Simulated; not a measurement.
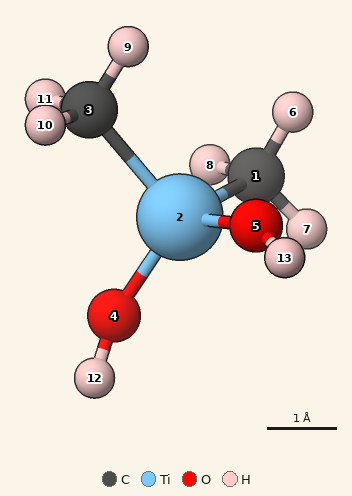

Figure 1. The input geometry (ball-and-stick view, seen at a tilt; atoms are numbered from 1 in the order of the input). Sticks mark near contacts. Bond lengths as drawn: C–H 1.09 Å, C–Ti 2.07 Å, H–O 0.95 Å and O–Ti 1.78 Å.

## Run report: C2H8O2Ti (charge +1), single-point calculation

- system: C2H8O2Ti, charge +1, multiplicity 2
- method: UKS B2PLYP/def2-SVP

The geometry comes from this level: PBE0-D4/def2-TZVP.

**Input**
```yaml
crystal:
  periodic: [false, false, false]
  atoms:
    - {symbol: C, position_ang: [-1.717966, 0.571491, 0.153102]}
    - {symbol: Ti, position_ang: [0.179255, 0.000548, -0.440990]}
    - {symbol: C, position_ang: [1.139357, -0.586700, 1.294437]}
    - {symbol: O, position_ang: [0.020718, -1.426163, -1.491134]}
    - {symbol: O, position_ang: [1.014152, 1.438976, -1.071440]}
    - {symbol: H, position_ang: [-1.644111, 1.394924, 0.870614]}
    - {symbol: H, position_ang: [-2.310483, 0.903601, -0.704986]}
    - {symbol: H, position_ang: [-2.224505, -0.276789, 0.624426]}
    - {symbol: H, position_ang: [1.174238, 0.253387, 1.995399]}
    - {symbol: H, position_ang: [2.162652, -0.911251, 1.081784]}
    - {symbol: H, position_ang: [0.593250, -1.418378, 1.750946]}
    - {symbol: H, position_ang: [0.152380, -1.906885, -2.304192]}
    - {symbol: H, position_ang: [1.481465, 1.928641, -1.743268]}
basis:
  gaussian: {orbitals: def2-SVP}
total_charge: 1
magnetization: {spin_polarized: true, initial_magnetization: 1}
hamiltonian: {xc: {name: B2PLYP}, dispersion: d4}
accuracy: high
```

Launched with:
```bash
dft run in.yaml --threads 4 --pin off --events-out ev --progress --plain --max-ram 11315MiB
```

**What the program printed**
```
Error: invalid value for `hamiltonian.dispersion`: no damping is tabulated for this functional; type it, or the functional that lends it
```

**What the run reported**

```csv
quantity,value
outcome,refused by the program
hardware,"4 threads of Intel Xeon @ 2.50GHz, 15 GiB of memory available, shared host"
```

**Diagnosis**

This input holds a deliberate fault: damping. The program refused the input: “invalid value for `hamiltonian.dispersion`: no damping is tabulated for this functional; type it, or the functional that lends it”

Timing: the run behind this (13 atoms in its input) lasted 0.05 s of wall time on 4 threads of Intel Xeon Platinum 8259CL. The machine was shared with other jobs. The program was a development build.
